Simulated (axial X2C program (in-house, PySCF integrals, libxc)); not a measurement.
**Run report: PdNa, relativistic diatomic calculation**

PdNa, single determinant with Ω = 1/2. Computed at this level: PBE0, two-component X2C with atomic mean-field Coulomb and Gaunt terms, Pd dyall-cv3z, Na dyall-cv3z (cores contracted) (axial X2C program (in-house, PySCF integrals, libxc)).

## The input
```
{"zs": [46, 11], "q": 0, "bas": ["dyall-cv3z", "dyall-cv3z"], "levels": ["PBE0", "HF", "TPSS"], "cc": true, "r0": 2.75, "thr": -1.0, "nmax": 90, "npts": 10, "nst": 2, "ntry": 6}
```

The line is the task of a batch: nuclear charges, charge, bases, the levels to run, a first guess of the distance and further settings. This report covers PBE0 with spin-orbit coupling. The log is that of the reference distance 2.62 Å, started from orbitals converged before.

Hardware: 1 thread of Intel Xeon (Sapphire Rapids), 64 GiB of memory available, shared host.

The run was one of a batch that the task file lists, launched with:
```bash
python <driver script> task.json out
```

## Log
```
two-component X2C + atomic mean field  PBE0
basis functions 222  fitting functions 996  grid points 5085
iter        total energy     max residual
   1      -5205.346452382     8.66e-06
   2      -5205.346452383     4.50e-06
converged
one-electron -7389.36537984  Coulomb 2243.82472385  exact exchange -39.19248925  xc functional -120.17878301  nuclear repulsion 102.19987356  atomic mean-field constant -2.63439769
```

## The points of the curve

| R (Å) | E (hartree) | dipole (D; origin at the first atom, positive when the second is positive) | highest filled (eV) | lowest empty (eV) |
| --- | --- | --- | --- | --- |
| 2.463 | −5205.344975 | 4.34 | −4.19 | −2.14 |
| 2.541 | −5205.346125 | 4.45 | −4.17 | −2.13 |
| 2.620 | −5205.346452 | 4.55 | −4.15 | −2.12 |
| 2.712 | −5205.346006 | 4.64 | −4.12 | −2.11 |
| 2.803 | −5205.344909 | 4.71 | −4.10 | −2.10 |

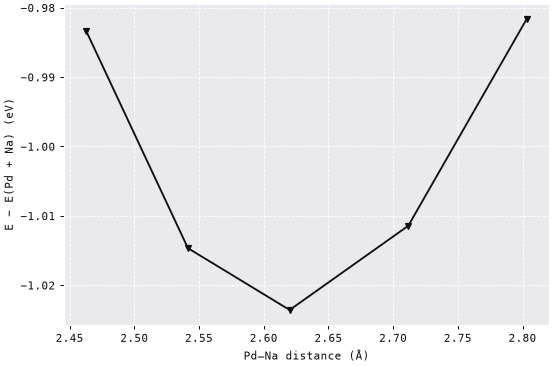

Figure 1. Energy at 5 bond lengths, for one set of occupations held fixed; the line joins the points. A polynomial of degree 3 through 5 points gives rₑ = 2.616 Å, ωₑ = 204.0 cm⁻¹ and Bₑ = 0.1304 cm⁻¹. The minimum lies 1.02 eV below Pd + Na, each computed as one determinant at the same level.

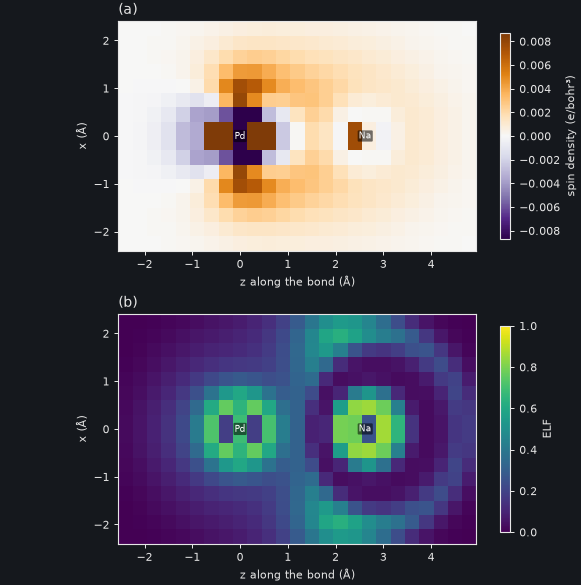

Figure 2. (a) spin density; (b) electron localisation function, in a plane that holds the axis, at 2.62 Å, on points 0.3 Å apart (one half computed, the other mirrored); the structure near the nuclei is finer than these points.

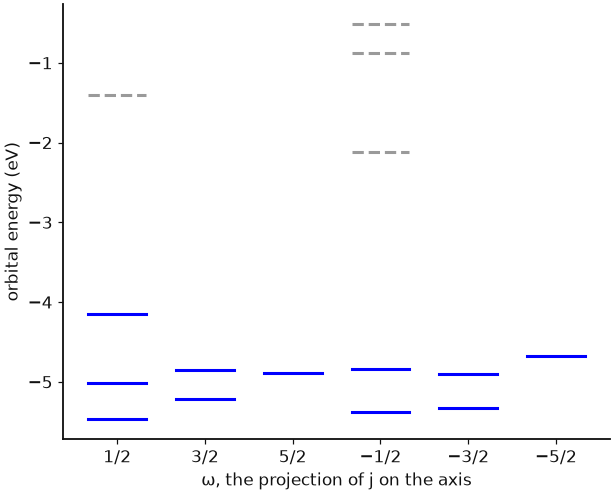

Figure 3. Orbital energies near the frontier at 2.62 Å, filled (solid) and empty (dashed). The highest filled spinor (1/2; 44 % Na s, 43 % Pd s) lies at −4.15 eV, the lowest empty one (−1/2; 48 % Na s, 36 % Pd s) at −2.12 eV.

## Summary

- outcome: converged
- bond length rₑ: 2.616 Å
- ωₑ: 204.0 cm⁻¹
- energy at the minimum: −5205.34645 hartree
- depth below the fragments: 1.02 eV
- wall time: 8 s
- peak memory: 0.73 GiB

## Notes

Caveats: 5 of the 10 points asked for were kept.
